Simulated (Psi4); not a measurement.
# Molecular dynamics, with input and output: SiH2F2 (part 1 of 2)

SiH2F2, computed with CAM-B3LYP/pcseg-1, RKS (Psi4 1.11).

The geometry comes from this level: GFN2-xTB.

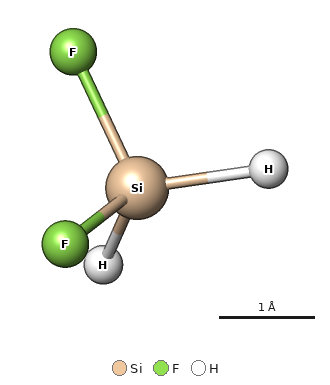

*The structure as given in the input (ball-and-stick view, seen at a tilt).*

Input file (run_ase.py):
```python
import numpy as np
from ase.calculators.psi4 import Psi4
from ase import Atoms
from ase import units
from ase.md.velocitydistribution import MaxwellBoltzmannDistribution, Stationary
from ase.md.verlet import VelocityVerlet

a = Atoms(['Si', 'F', 'F', 'H', 'H'], positions=[
    [-0.091360, 0.000560, -0.064290],
    [0.009240, -0.018840, 1.526500],
    [1.436020, 0.010630, -0.519740],
    [-0.680140, 1.257800, -0.455540],
    [-0.673740, -1.250150, -0.486920],
])
calc = Psi4(atoms=a, method='cam-b3lyp', basis='pcseg-1', memory='1600MB', num_threads=1, charge=0, multiplicity=1, label='f2h2si')
a.calc = calc

MaxwellBoltzmannDistribution(a, temperature_K=300.0, rng=np.random.default_rng(470))
Stationary(a)
dyn = VelocityVerlet(a, 0.25 * units.fs)
def show():
    ep, ek = a.get_potential_energy(), a.get_kinetic_energy()
    print(f'step {dyn.nsteps:3d}  Epot {ep:14.6f}  Ekin {ek:9.6f}  Etot {ep + ek:14.6f} eV  T {a.get_temperature():7.1f} K')
dyn.attach(show)
dyn.run(25)
```

Run on 1 thread of Intel Xeon (Granite Rapids), 128 GiB of memory available, shared host.

Launch command:
```bash
python run_ase.py
```

The program's output:
```
gradient() will perform analytic gradient computation.

   => Loading Basis Set <=

    Name: PCSEG-1
    Role: ORBITAL
    Keyword: BASIS

         ---------------------------------------------------------
                                   SCF
                              RKS Reference
                        1 Threads,   1525 MiB Core
         ---------------------------------------------------------

  ==> Geometry <==

    Molecular point group: c1
    Full point group: C1

    Geometry (in Angstrom), charge = 0, multiplicity = 1:

       Center              X                  Y                   Z               Mass
    ------------   -----------------  -----------------  -----------------  -----------------
         SI          -0.417698800923    -0.015401752264    -0.309409647565    27.976926534650
         F           -0.360823695106     0.046603030060     1.310264750807    18.998403162730
         F            1.078094341148    -0.021067353553    -0.769460638292    18.998403162730
         H           -1.060854953950     1.287632177040    -0.723560881390     1.007825032230
         H           -0.865142298748    -1.341454402119    -0.881959452849     1.007825032230

  Running in c1 symmetry.

  Rotational constants: A =      0.77307  B =      0.26186  C =      0.21270 [cm^-1]
  Rotational constants: A =  23175.92219  B =   7850.24979  C =   6376.45484 [MHz]
  Nuclear repulsion =  118.306259759452601

  Charge       = 0
  Multiplicity = 1
  Electrons    = 34
  Nalpha       = 17
  Nbeta        = 17

  ==> Algorithm <==

  SCF Algorithm Type is DF.
  DIIS enabled.
  MOM disabled.
  Fractional occupation disabled.
  Guess Type is SAD.
  Energy threshold   = 1.00e-08
  Density threshold  = 1.00e-08
  Integral threshold = 1.00e-12

  ==> Primary Basis <==

  Basis Set: PCSEG-1
    Blend: PCSEG-1
    Number of shells: 26
    Number of basis functions: 56
    Number of Cartesian functions: 59
    Spherical Harmonics?: true
    Max angular momentum: 2

  ==> DFT Potential <==

   => LibXC <=

    Version 7.1.2

   => Composite Functional: CAM-B3LYP <=

    CAM-B3LYP Hyb-GGA Exchange-Correlation Functional

    Deriv               =              1
    GGA                 =           TRUE
    Meta                =          FALSE

    Exchange Hybrid     =           TRUE
    MP2 Hybrid          =          FALSE

   => Exchange Functionals <=

    0.3500         Becke 88 [omega = 0.3300]
    0.4600   Short-range recipe for B88 functional - erf [omega = 0.3300]

   => Exact (HF) Exchange <=

    0.4600            HF,LR [omega = 0.3300]
    0.1900               HF

   => Correlation Functionals <=

    0.1900   Vosko, Wilk & Nusair (VWN5)
    0.8100   Lee, Yang & Parr

   => LibXC Density Thresholds  <==

    XC_HYB_GGA_XC_CAM_B3LYP:  1.00E-14

   => Molecular Quadrature <=

    Radial Scheme          =       TREUTLER
    Pruning Scheme         =           NONE
    Nuclear Scheme         =       TREUTLER

    Blocking Scheme        =         OCTREE
    BS radius alpha        =              1
    Pruning alpha          =              1
    Radial Points          =             75
    Spherical Points       =            302
    Total Points           =         109581
    Total Blocks           =            878
    Max Points             =            256
    Max Functions          =             55
    Weights Tolerance      =       1.00E-15

   => Loading Basis Set <=

    Name: (PCSEG-1 AUX)
    Role: JKFIT
    Keyword: DF_BASIS_SCF

  ==> Integral Setup <==

  DFHelper Memory: AOs need 0.024 GiB; user supplied 0.963 GiB.
  SCF_SUBTYPE=INCORE selected. In-core MEM_DF algorithm will be used.
  Using in-core AOs.

  ==> MemDFJK: Density-Fitted J/K Matrices <==

    J tasked:                   Yes
    K tasked:                   Yes
    wK tasked:                  Yes
    Omega:                3.300E-01
    Memory [MiB]:               986
    Algorithm:                 Core
    Schwarz Cutoff:           1E-12
    Mask sparsity (%):       0.1913
    Fitting Condition:        1E-10

   => Auxiliary Basis Set <=

  Basis Set: (PCSEG-1 AUX)
    Blend: DEF2-UNIVERSAL-JKFIT
    Number of shells: 100
    Number of basis functions: 318
    Number of Cartesian functions: 381
    Spherical Harmonics?: true
    Max angular momentum: 4

  Cached 100.0% of DFT collocation blocks in 0.155 [GiB].

  Minimum eigenvalue in the overlap matrix is 2.7612029731E-02.
  Reciprocal condition number of the overlap matrix is 7.3317898523E-03.
    Using symmetric orthogonalization.

  ==> Pre-Iterations <==

  SCF Guess: Superposition of Atomic Densities via on-the-fly atomic UHF (no occupation information).

   -------------------------
    Irrep   Nso     Nmo
   -------------------------
     A         56      56
   -------------------------
    Total      56      56
   -------------------------

  ==> Iterations <==

                           Total Energy        Delta E     RMS |[F,P]|

   @DF-RKS iter SAD:  -489.82060005169330   -4.89821e+02   0.00000e+00
   @DF-RKS iter   1:  -490.31494127503515   -4.94341e-01   9.08298e-03 ADIIS/DIIS
   @DF-RKS iter   2:  -490.26675757793697    4.81837e-02   1.17707e-02 ADIIS/DIIS
   @DF-RKS iter   3:  -490.39748254860183   -1.30725e-01   2.27172e-04 ADIIS/DIIS
   @DF-RKS iter   4:  -490.39754588840509   -6.33398e-05   1.50118e-04 ADIIS/DIIS
   @DF-RKS iter   5:  -490.39756665729863   -2.07689e-05   5.71330e-05 DIIS
   @DF-RKS iter   6:  -490.39757004369670   -3.38640e-06   5.42128e-06 DIIS
   @DF-RKS iter   7:  -490.39757009275922   -4.90625e-08   7.37538e-07 DIIS
   @DF-RKS iter   8:  -490.39757009408072   -1.32150e-09   9.78929e-08 DIIS
   @DF-RKS iter   9:  -490.39757009410516   -2.44427e-11   1.32094e-08 DIIS
   @DF-RKS iter  10:  -490.39757009410567   -5.11591e-13   2.17747e-09 DIIS
  Energy and wave function converged.

  ==> Post-Iterations <==

   Electrons on quadrature grid:
      Ntotal   =   34.0000700068 ; deviation = 7.001e-05

    Orbital Energies [Eh]
    ---------------------

    Doubly Occupied:

       1A    -66.281788     2A    -24.751180     3A    -24.750064
       4A     -5.444986     5A     -3.810595     6A     -3.808222
       7A     -3.804431     8A     -1.301252     9A     -1.276154
      10A     -0.663198    11A     -0.575231    12A     -0.560145
      13A     -0.557383    14A     -0.512038    15A     -0.497899
      16A     -0.486795    17A     -0.418329

    Virtual:

      18A      0.040739    19A      0.057667    20A      0.100650
      21A      0.142316    22A      0.194669    23A      0.209121
      24A      0.294169    25A      0.316816    26A      0.505279
      27A      0.513818    28A      0.617249    29A      0.638487
      30A      0.911592    31A      0.938799    32A      0.975177
      33A      1.113627    34A      1.135133    35A      1.167949
      36A      1.214031    37A      1.238764    38A      1.262625
      39A      1.805507    40A      1.909034    41A      1.942752
      42A      1.962438    43A      2.039138    44A      2.128649
      45A      2.367777    46A      2.451735    47A      2.495027
      48A      2.495743    49A      2.506008    50A      2.532226
      51A      2.595126    52A      2.648346    53A      2.692031
      54A      2.765459    55A      3.158044    56A      3.296231

    Final Occupation by Irrep:
              A
    DOCC [    17 ]
    NA   [    17 ]
    NB   [    17 ]

  @DF-RKS Final Energy:  -490.39757009410567

   => Energetics <=

    Nuclear Repulsion Energy =            118.3062597594526011
    One-Electron Energy =                -916.3109060693104766
    Two-Electron Energy =                 339.6531322105740287
    DFT Exchange-Correlation Energy =     -32.0460559948218275
    Empirical Dispersion Energy =           0.0000000000000000
    VV10 Nonlocal Energy =                  0.0000000000000000
    Total Energy =                       -490.3975700941056743

Computation Completed

Properties will be evaluated at   0.000000,   0.000000,   0.000000 [a0]

Properties computed using the SCF density matrix

 Multipole Moments:

 ------------------------------------------------------------------------------------
     Multipole            Electronic (a.u.)      Nuclear  (a.u.)        Total (a.u.)
 ------------------------------------------------------------------------------------

 L = 1.  Multiply by 2.5417464519 to convert [e a0] to [Debye]
 Dipole X            :          1.8266471           -2.4913103           -0.6646632
 Dipole Y            :          0.0414008           -0.0748817           -0.0334809
 Dipole Z            :          1.5416421           -2.0220417           -0.4803996
 Magnitude           :                                                    0.8207813

 ------------------------------------------------------------------------------------

	total time  =          2 seconds =       0.03 minutes

         ------------------------------------------------------------
                                   SCF GRAD
         ------------------------------------------------------------

  ==> Geometry <==

    Molecular point group: c1
    Full point group: C1

    Geometry (in Angstrom), charge = 0, multiplicity = 1:

       Center              X                  Y                   Z               Mass
    ------------   -----------------  -----------------  -----------------  -----------------
         SI          -0.417698800923    -0.015401752264    -0.309409647565    27.976926534650
         F           -0.360823695106     0.046603030060     1.310264750807    18.998403162730
         F            1.078094341148    -0.021067353553    -0.769460638292    18.998403162730
         H           -1.060854953950     1.287632177040    -0.723560881390     1.007825032230
         H           -0.865142298748    -1.341454402119    -0.881959452849     1.007825032230

  Nuclear repulsion =  118.306259759452601

  ==> Basis Set <==

  Basis Set: PCSEG-1
    Blend: PCSEG-1
    Number of shells: 26
    Number of basis functions: 56
    Number of Cartesian functions: 59
    Spherical Harmonics?: true
    Max angular momentum: 2

  ==> DFJKGrad: Density-Fitted SCF Gradients <==

    Gradient:                    1
    J tasked:                  Yes
    K tasked:                  Yes
    wK tasked:                 Yes
    Omega:               3.300E-01
    Integrals threads:           1
    Memory [MiB]:             1144
    Schwarz Cutoff:          1E-12
    Fitting Condition:       1E-10

   => Auxiliary Basis Set <=

  Basis Set: (PCSEG-1 AUX)
    Blend: DEF2-UNIVERSAL-JKFIT
    Number of shells: 100
    Number of basis functions: 318
    Number of Cartesian functions: 381
    Spherical Harmonics?: true
    Max angular momentum: 4

  ==> DFT Potential <==

   => LibXC <=

    Version 7.1.2

   => Composite Functional: CAM-B3LYP <=

    CAM-B3LYP Hyb-GGA Exchange-Correlation Functional

    Deriv               =              1
    GGA                 =           TRUE
    Meta                =          FALSE

    Exchange Hybrid     =           TRUE
    MP2 Hybrid          =          FALSE

   => Exchange Functionals <=

    0.3500         Becke 88 [omega = 0.3300]
    0.4600   Short-range recipe for B88 functional - erf [omega = 0.3300]

   => Exact (HF) Exchange <=

    0.4600            HF,LR [omega = 0.3300]
    0.1900               HF

   => Correlation Functionals <=

    0.1900   Vosko, Wilk & Nusair (VWN5)
    0.8100   Lee, Yang & Parr

   => LibXC Density Thresholds  <==

    XC_HYB_GGA_XC_CAM_B3LYP:  1.00E-14

   => Molecular Quadrature <=

    Radial Scheme          =       TREUTLER
    Pruning Scheme         =           NONE
    Nuclear Scheme         =       TREUTLER

    Blocking Scheme        =         OCTREE
    BS radius alpha        =              1
    Pruning alpha          =              1
    Radial Points          =             75
    Spherical Points       =            302
    Total Points           =         109581
    Total Blocks           =            878
    Max Points             =            256
    Max Functions          =             55
    Weights Tolerance      =       1.00E-15

  -Total Gradient:
     Atom            X                  Y                   Z
    ------   -----------------  -----------------  -----------------
       1        0.026392365109    -0.001408850652    -0.006439561515
       2        0.005980469743     0.005531316622     0.004798617401
       3       -0.039339947544    -0.005599618786     0.012779642110
       4       -0.001069172636     0.014234421561    -0.000253924426
       5        0.008074773237    -0.012807642858    -0.009977183497

	total time  =          0 seconds =       0.00 minutes
```

Timing: the Psi4 run behind this (5 atoms in its input) took 66 s of wall time on one thread of Intel Xeon 6975P-C (Granite Rapids). The machine was shared with other jobs.
